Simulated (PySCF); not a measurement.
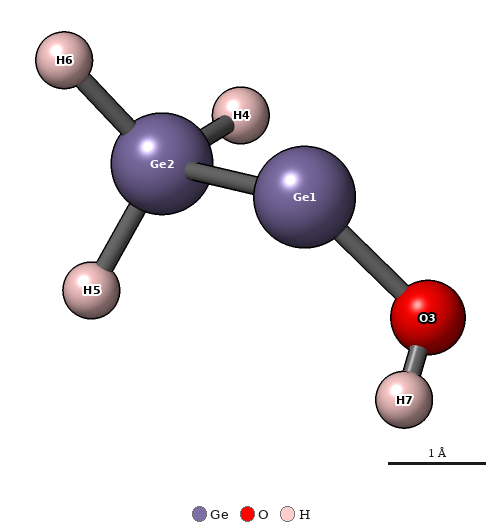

Figure 1. The structure (ball-and-stick view, seen at a tilt; atoms are numbered from 1 in the order of the input). Sticks mark near contacts.

**Ge$_{2}$H$_{4}$O: EPR calculation**

System: Ge$_{2}$H$_{4}$O, multiplicity 3.
Method: UKS BHandHLYP, IGLO-III on O, def2-TZVP-core on Ge, pcH-1 on H, non-relativistic, mean-field spin-orbit, GIAO (PySCF 2.14.0).

The input:
```
{"job": {"kind": "epr", "xc": "BHandHLYP"}, "charge": 0, "multiplicity": 3}
Ge     1.053977    -0.064245    -1.030078
Ge    -1.203310     0.032333    -0.028433
O      2.352342    -0.481703     0.144153
H     -1.601192    -1.341764     0.545160
H     -1.260495     1.095847     1.087578
H     -2.135208     0.421710    -1.187905
H      2.824486     0.303796     0.446669
```

The first line tells a small driver script what to run in PySCF; the rest is the geometry in Å.

Run on 1 CPU thread, shared host.

Launch command:
```bash
OMP_NUM_THREADS=1 python <driver script> task.json out
```

Log:
```
UKS, coarse grid
  cycle   1  E = -4231.39729675  |g| = 1.55e+00
  cycle   2  E = -4231.18012865  |g| = 1.17e+00
  cycle   3  E = -4231.46885313  |g| = 5.39e-01
  cycle   4  E = -4231.56296658  |g| = 9.40e-02
  cycle   5  E = -4231.56439099  |g| = 3.04e-02
  cycle   6  E = -4231.56474708  |g| = 4.85e-03
  cycle   7  E = -4231.56479819  |g| = 2.49e-03
  cycle   8  E = -4231.56480780  |g| = 1.34e-03
  cycle   9  E = -4231.56481089  |g| = 6.34e-04
UKS, final grid
  cycle   1  E = -4231.56480253  |g| = 2.72e-04
  cycle   2  E = -4231.56480264  |g| = 2.02e-04
  cycle   3  E = -4231.56480268  |g| = 9.52e-05
  cycle   4  E = -4231.56480270  |g| = 4.28e-05
  cycle   5  E = -4231.56480271  |g| = 2.02e-05
E = -4231.56480271 Eh   <S^2> = 2.0072 (exact 2.0000)
g shifts (ppm)      1          2          3
  rmc          -169       -169       -169
  gc             26         17        -20
  oz_so      -11660        349       2266
  total      -11803        197       2077
hyperfine (MHz)  atom isotope    a_iso     a_fc   dipolar eigenvalues
    0  73Ge    -134.57    -138.66    -29.98     -2.11     32.09
    1  73Ge     -45.08     -45.75    -15.17      7.23      7.94
    2   17O     -20.80     -20.23    -18.91      4.74     14.17
    3    1H      43.66      43.65     -2.74     -0.04      2.78
    4    1H      44.92      44.90     -2.73     -0.03      2.76
    5    1H      -2.16      -2.17     -2.68     -0.95      3.63
    6    1H      12.72      12.64     -7.45     -3.47     10.92
zero-field splitting (cm-1)  D = -12.7582  E = -1.3291  (spin-spin 0.1254, spin-orbit -12.8806)
```

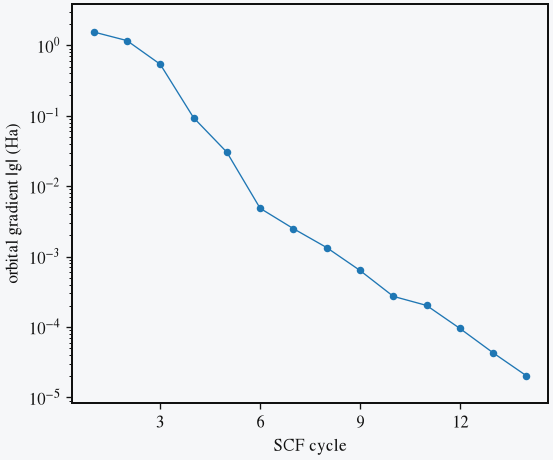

Figure 2. Convergence of the self-consistent field: orbital gradient |g| against the SCF cycle. All cycles printed in the log are drawn one after another.

Key numbers:

| quantity | value |
| --- | --- |
| outcome | converged |
| total energy | −4231.564803 hartree |
| ⟨S²⟩ | 2.007 |
| isotropic g | 1.9991 |
| wall time | 3.7 min |
| peak memory | 0.85 GiB |

Hardware used: one thread of Arm Neoverse V1. The machine was shared with other jobs.
